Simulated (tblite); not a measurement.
# Run report: CH4AlBS, geometry relaxation (part 1 of 2)

CH4AlBS, computed with GFN2-xTB, R-SCC (tblite 0.8.0).

The geometry comes from this level: GFN2-xTB.

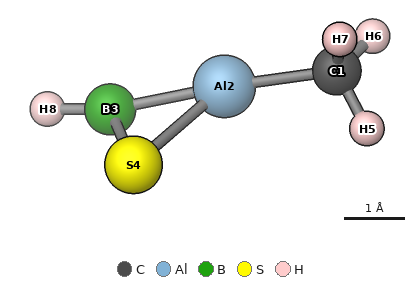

The starting structure (ball-and-stick view, seen at a tilt; atoms are numbered from 1 in the order of the input). Sticks mark near contacts. Bond lengths as drawn: Al–B 1.98 Å, Al–C 1.98 Å, Al–S 2.29 Å, B–H 1.17 Å, B–S 1.81 Å and C–H 1.10 Å.

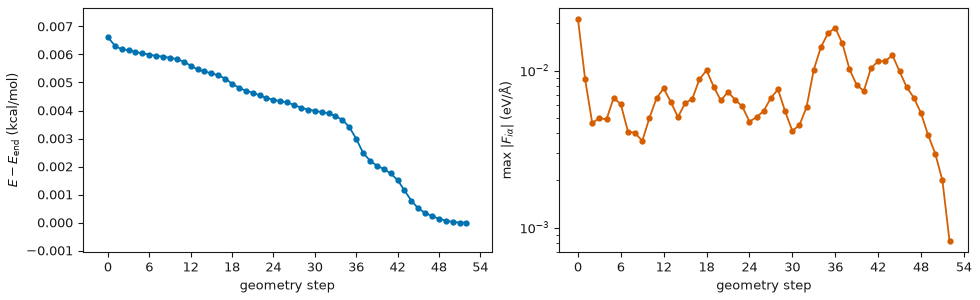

Progress of the relaxation, step by step (steps are counted from 0).

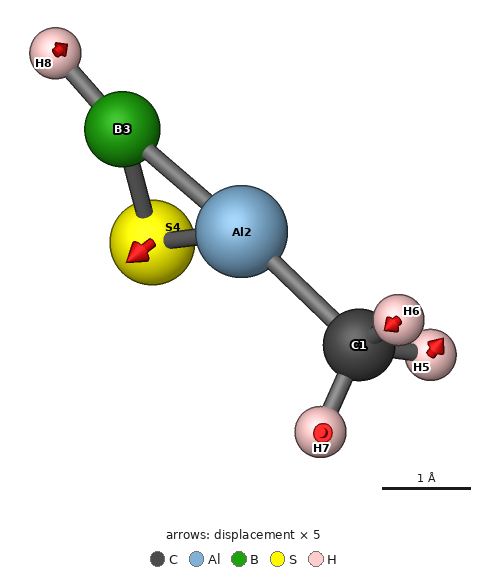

The starting structure with the displacements as red arrows, magnified 5 times (ball-and-stick view, seen at a tilt). The two geometries are laid on each other by the best rigid fit. S4 moves most after the best rigid fit: 0.086 Å. By element the largest moves are S 0.086 Å, H 0.056 Å, B 0.014 Å, Al 0.011 Å, C 0.006 Å. After 52 geometry steps the energy has fallen by 0.01 kcal/mol. The largest force component goes from 0.021 to 0.00082 eV/Å. (Atoms are counted from 1 in the order of the input.)

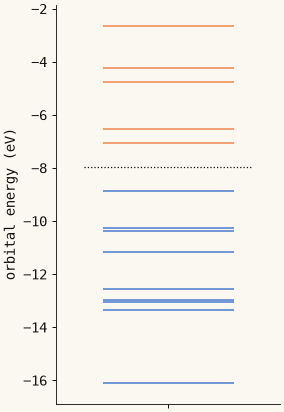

Orbital energies near the frontier; the dotted line parts filled from empty levels, and levels within 0.02 eV of each other stand side by side. Highest filled −8.86 eV, lowest empty −7.07 eV, 1.79 eV apart.

The input that produced these results follows, with the program's output.

## Input (run.py)
```python
import json
import numpy as np
from tblite.interface import Calculator
from tblite.interface import symbols_to_numbers
from scipy.optimize import minimize

symbols = list(map(str, np.loadtxt("start.xyz", skiprows=2, usecols=0, dtype=str, ndmin=1)))
numbers = np.array(symbols_to_numbers(symbols))
positions = np.loadtxt("start.xyz", skiprows=2, usecols=(1, 2, 3), ndmin=2) / 0.52917721

tb = Calculator("GFN2-xTB", numbers, positions, charge=0, uhf=0)
tb.set("verbosity", 0)
tb.set("accuracy", 0.01)
last, frames, energies, grads = [None], [], [], []

def fun(x):
    tb.update(x.reshape(-1, 3))
    last[0] = tb.singlepoint(last[0])
    return float(last[0].get('energy')), last[0].get('gradient').ravel()

def show(x):
    e, g = fun(x)
    frames.append(x.reshape(-1, 3).tolist())
    energies.append(e)
    grads.append(g.reshape(-1, 3).tolist())
    print(f"{len(energies) - 1:4d} {e:16.9f} {np.abs(g).max():12.3e} {np.linalg.norm(g):12.3e}")

print("step      energy/Eh       max grad     grad norm")
show(positions.ravel())
opt = minimize(fun, positions.ravel(), jac=True, method="BFGS", callback=show, options={"gtol": 3e-05, "maxiter": 500})
print("converged:", opt.success, "-", opt.message)
fun(opt.x)
wfn = last[0]
final = opt.x.reshape(-1, 3)
print("final geometry (angstrom)")
for s, p in zip(symbols, final * 0.529177210903):
    print(f"{s:<2} {p[0]:12.6f} {p[1]:12.6f} {p[2]:12.6f}")
print(f"Energy: {wfn.get('energy') * 627.5095:.8f} kcal/mol")
eps = np.atleast_2d(wfn.get("orbital-energies")) * 27.211386
occ = np.atleast_2d(wfn.get("orbital-occupations"))
filled = occ.sum(axis=0) if eps.shape[0] == 1 else occ[0]
homo = np.nonzero(filled > 0.5)[0].max()
print("  MO   occupation   energy/eV")
for i in range(max(0, homo - 4), min(eps.shape[1], homo + 5)):
    print(f"{i + 1:4d} {filled[i]:10.4f} {eps[0, i]:12.4f}")
mu = wfn.get("dipole") * 2.541746
print(f"dipole: {np.linalg.norm(mu):.4f} D, components " + " ".join(f"{c:.4f}" for c in mu))
q = wfn.get("charges")
print("Charges:", " ".join(f"{s}{i + 1}={c:+.4f}" for i, (s, c) in enumerate(zip(symbols, q))))
out = {k: np.asarray(wfn.get(k)).tolist() for k in ("energy", "gradient", "charges", "dipole", "orbital-energies", "orbital-occupations")}
out.update(symbols=symbols, positions=(positions * 0.529177210903).tolist(), final=final.tolist(), frames=frames, step_energies=energies, grads=grads, success=bool(opt.success))
json.dump(out, open("results.json", "w"))
```

## File start.xyz
```
8

C     -0.494150     1.507890    -0.480170
Al     0.213630    -0.146440     0.353730
B      0.849580    -1.907090     1.008780
S      0.012140    -2.240820    -0.560990
H     -1.561190     1.397200    -0.723380
H     -0.392910     2.395370     0.155340
H      0.018450     1.720840    -1.428840
H      1.354450    -2.726950     1.675530
```

Launch command:
```bash
python run.py
```

## The program's output
```
step      energy/Eh       max grad     grad norm
   0     -9.690306879    4.166e-04    8.136e-04
   1     -9.690307360    1.722e-04    3.997e-04
   2     -9.690307555    9.020e-05    2.266e-04
   3     -9.690307617    9.694e-05    2.147e-04
   4     -9.690307711    9.518e-05    1.927e-04
   5     -9.690307792    1.303e-04    1.989e-04
   6     -9.690307851    1.186e-04    1.986e-04
   7     -9.690307929    7.950e-05    1.842e-04
   8     -9.690307984    7.789e-05    1.746e-04
   9     -9.690308044    6.928e-05    1.980e-04
  10     -9.690308135    9.675e-05    2.622e-04
  11     -9.690308281    1.296e-04    3.330e-04
  12     -9.690308501    1.497e-04    3.628e-04
  13     -9.690308699    1.228e-04    2.959e-04
  14     -9.690308814    9.821e-05    2.272e-04
  15     -9.690308910    1.205e-04    2.413e-04
  16     -9.690309036    1.283e-04    3.122e-04
  17     -9.690309235    1.711e-04    3.832e-04
  18     -9.690309521    1.952e-04    3.953e-04
  19     -9.690309740    1.535e-04    3.198e-04
  20     -9.690309900    1.255e-04    2.689e-04
  21     -9.690310029    1.422e-04    2.800e-04
  22     -9.690310178    1.266e-04    2.918e-04
  23     -9.690310315    1.150e-04    2.543e-04
  24     -9.690310414    9.190e-05    2.089e-04
  25     -9.690310490    9.812e-05    2.137e-04
  26     -9.690310586    1.075e-04    2.556e-04
  27     -9.690310726    1.302e-04    2.955e-04
  28     -9.690310881    1.475e-04    2.783e-04
  29     -9.690310998    1.067e-04    2.156e-04
  30     -9.690311069    8.030e-05    1.834e-04
  31     -9.690311129    8.737e-05    1.951e-04
  32     -9.690311215    1.141e-04    2.448e-04
  33     -9.690311354    1.971e-04    3.281e-04
  34     -9.690311588    2.738e-04    4.351e-04
  35     -9.690311984    3.367e-04    5.543e-04
  36     -9.690312621    3.642e-04    6.543e-04
  37     -9.690313456    2.901e-04    6.332e-04
  38     -9.690313897    1.984e-04    4.488e-04
  39     -9.690314196    1.577e-04    3.029e-04
  40     -9.690314357    1.442e-04    3.242e-04
  41     -9.690314603    2.009e-04    4.095e-04
  42     -9.690314989    2.228e-04    5.036e-04
  43     -9.690315573    2.231e-04    5.438e-04
  44     -9.690316181    2.439e-04    4.698e-04
  45     -9.690316589    1.926e-04    3.599e-04
  46     -9.690316867    1.524e-04    3.117e-04
  47     -9.690317047    1.306e-04    2.778e-04
  48     -9.690317196    1.044e-04    2.180e-04
  49     -9.690317309    7.543e-05    1.586e-04
  50     -9.690317380    5.750e-05    1.129e-04
  51     -9.690317412    3.899e-05    6.808e-05
  52     -9.690317419    1.590e-05    3.211e-05
converged: True - Optimization terminated successfully.
final geometry (angstrom)
C     -0.499630     1.506303    -0.477481
Al     0.205113    -0.147001     0.360372
B      0.837190    -1.909554     1.014183
S      0.087251    -2.227005    -0.601186
H     -1.577390     1.417677    -0.674427
H     -0.350418     2.403863     0.134822
H     -0.021185     1.688188    -1.450230
H      1.319069    -2.732472     1.693947
Energy: -6080.76623827 kcal/mol
  MO   occupation   energy/eV
   6     2.0000     -12.5415
   7     2.0000     -11.1674
   8     2.0000     -10.3825
   9     2.0000     -10.2767
  10     2.0000      -8.8561
  11     0.0000      -7.0652
  12     0.0000      -6.5447
  13     0.0000      -4.7737
  14     0.0000      -4.2359
dipole: 4.8501 D, components 0.1618 4.4671 1.8822
Charges: C1=-0.2114 Al2=+0.2441 B3=+0.2103 S4=-0.4177 H5=+0.0881 H6=+0.0691 H7=+0.0881 H8=-0.0704
```

## Trajectory as extended XYZ (Å, eV, eV/Å), 27 of the 53 frames kept, from step=0 to step=52
```
8
Properties=species:S:1:pos:R:3:forces:R:3 step=0 energy=-263.68668
C    -0.4941    1.5079   -0.4802   -0.0214  -0.0178  -0.0106
Al    0.2136   -0.1464    0.3537    0.0008   0.0001  -0.0034
B     0.8496   -1.9071    1.0088   -0.0044  -0.0062  -0.0103
S     0.0121   -2.2408   -0.5610    0.0070   0.0059   0.0094
H    -1.5612    1.3972   -0.7234    0.0152  -0.0005   0.0054
H    -0.3929    2.3954    0.1553    0.0068   0.0119   0.0029
H     0.0185    1.7208   -1.4288   -0.0012   0.0040   0.0046
H     1.3544   -2.7269    1.6755   -0.0028   0.0025   0.0021
8
Properties=species:S:1:pos:R:3:forces:R:3 step=2 energy=-263.68670
C    -0.4946    1.5075   -0.4803    0.0009   0.0003   0.0025
Al    0.2137   -0.1464    0.3537    0.0022   0.0014  -0.0001
B     0.8495   -1.9073    1.0085   -0.0007  -0.0029  -0.0032
S     0.0123   -2.2407   -0.5608    0.0027   0.0010   0.0004
H    -1.5609    1.3972   -0.7233   -0.0040  -0.0017   0.0005
H    -0.3927    2.3956    0.1553    0.0038  -0.0024  -0.0046
H     0.0184    1.7209   -1.4287   -0.0020   0.0022   0.0028
H     1.3544   -2.7269    1.6756   -0.0029   0.0022   0.0019
8
Properties=species:S:1:pos:R:3:forces:R:3 step=4 energy=-263.68671
C    -0.4947    1.5074   -0.4803    0.0018   0.0012   0.0016
Al    0.2138   -0.1464    0.3536    0.0032   0.0008   0.0020
B     0.8494   -1.9074    1.0083    0.0007   0.0009   0.0003
S     0.0125   -2.2406   -0.5607    0.0001  -0.0016  -0.0049
H    -1.5610    1.3971   -0.7232   -0.0042  -0.0011   0.0007
H    -0.3925    2.3955    0.1551    0.0023  -0.0019  -0.0022
H     0.0183    1.7211   -1.4286   -0.0015   0.0009   0.0001
H     1.3542   -2.7268    1.6757   -0.0023   0.0008   0.0023
8
Properties=species:S:1:pos:R:3:forces:R:3 step=6 energy=-263.68671
C    -0.4948    1.5073   -0.4802   -0.0011  -0.0007  -0.0016
Al    0.2141   -0.1462    0.3537    0.0029  -0.0001   0.0020
B     0.8494   -1.9076    1.0081    0.0011   0.0029   0.0016
S     0.0127   -2.2406   -0.5609   -0.0006  -0.0018  -0.0061
H    -1.5613    1.3969   -0.7231    0.0002   0.0000   0.0023
H    -0.3921    2.3955    0.1548    0.0003   0.0012   0.0024
H     0.0181    1.7213   -1.4284   -0.0010  -0.0010  -0.0031
H     1.3539   -2.7266    1.6759   -0.0019  -0.0006   0.0025
8
Properties=species:S:1:pos:R:3:forces:R:3 step=8 energy=-263.68671
C    -0.4949    1.5072   -0.4802   -0.0003  -0.0001  -0.0017
Al    0.2145   -0.1461    0.3539    0.0006   0.0000  -0.0014
B     0.8494   -1.9076    1.0079    0.0001  -0.0003  -0.0008
S     0.0129   -2.2406   -0.5614    0.0022   0.0018  -0.0002
H    -1.5615    1.3968   -0.7228    0.0028   0.0008   0.0032
H    -0.3917    2.3954    0.1547   -0.0016   0.0009   0.0035
H     0.0179    1.7214   -1.4284   -0.0015  -0.0026  -0.0040
H     1.3535   -2.7264    1.6763   -0.0022  -0.0004   0.0015
8
Properties=species:S:1:pos:R:3:forces:R:3 step=10 energy=-263.68672
C    -0.4950    1.5071   -0.4803    0.0043   0.0027   0.0015
Al    0.2150   -0.1460    0.3539   -0.0016   0.0009  -0.0046
B     0.8494   -1.9076    1.0077   -0.0007  -0.0037  -0.0023
S     0.0132   -2.2406   -0.5619    0.0048   0.0044   0.0050
H    -1.5616    1.3967   -0.7224    0.0006   0.0006   0.0024
H    -0.3915    2.3954    0.1548   -0.0020  -0.0025   0.0000
H     0.0175    1.7213   -1.4287   -0.0027  -0.0027  -0.0019
H     1.3530   -2.7264    1.6768   -0.0027   0.0002   0.0000
8
Properties=species:S:1:pos:R:3:forces:R:3 step=12 energy=-263.68673
C    -0.4949    1.5071   -0.4804    0.0077   0.0040   0.0048
Al    0.2162   -0.1457    0.3538   -0.0032   0.0012  -0.0062
B     0.8495   -1.9077    1.0071   -0.0007  -0.0030  -0.0002
S     0.0144   -2.2402   -0.5630    0.0057   0.0045   0.0065
H    -1.5618    1.3965   -0.7209   -0.0022  -0.0002   0.0010
H    -0.3910    2.3952    0.1550   -0.0006  -0.0050  -0.0055
H     0.0163    1.7209   -1.4297   -0.0039  -0.0008   0.0020
H     1.3513   -2.7261    1.6780   -0.0028  -0.0007  -0.0024
8
Properties=species:S:1:pos:R:3:forces:R:3 step=14 energy=-263.68674
C    -0.4947    1.5070   -0.4804    0.0016  -0.0005   0.0021
Al    0.2172   -0.1453    0.3535   -0.0019  -0.0010  -0.0031
B     0.8496   -1.9080    1.0065    0.0001   0.0037   0.0050
S     0.0158   -2.2397   -0.5638    0.0030   0.0006   0.0004
H    -1.5620    1.3963   -0.7194   -0.0003  -0.0007   0.0012
H    -0.3905    2.3950    0.1550    0.0018  -0.0001  -0.0048
H     0.0150    1.7205   -1.4305   -0.0026   0.0015   0.0022
H     1.3496   -2.7259    1.6792   -0.0017  -0.0034  -0.0032
8
Properties=species:S:1:pos:R:3:forces:R:3 step=16 energy=-263.68674
C    -0.4945    1.5070   -0.4803   -0.0057  -0.0036  -0.0026
Al    0.2176   -0.1452    0.3531    0.0001  -0.0031   0.0007
B     0.8496   -1.9079    1.0066    0.0005   0.0066   0.0066
S     0.0166   -2.2393   -0.5641    0.0008  -0.0022  -0.0042
H    -1.5621    1.3962   -0.7187    0.0020  -0.0009   0.0021
H    -0.3901    2.3948    0.1547    0.0029   0.0061   0.0006
H     0.0143    1.7205   -1.4307    0.0000   0.0018  -0.0013
H     1.3486   -2.7260    1.6795   -0.0005  -0.0046  -0.0018
```

Cost: the tblite run behind this (8 atoms in its input) took 0.92 s of wall time on one thread of Intel Xeon at 2.7 GHz. The host was shared, so the time is rough.
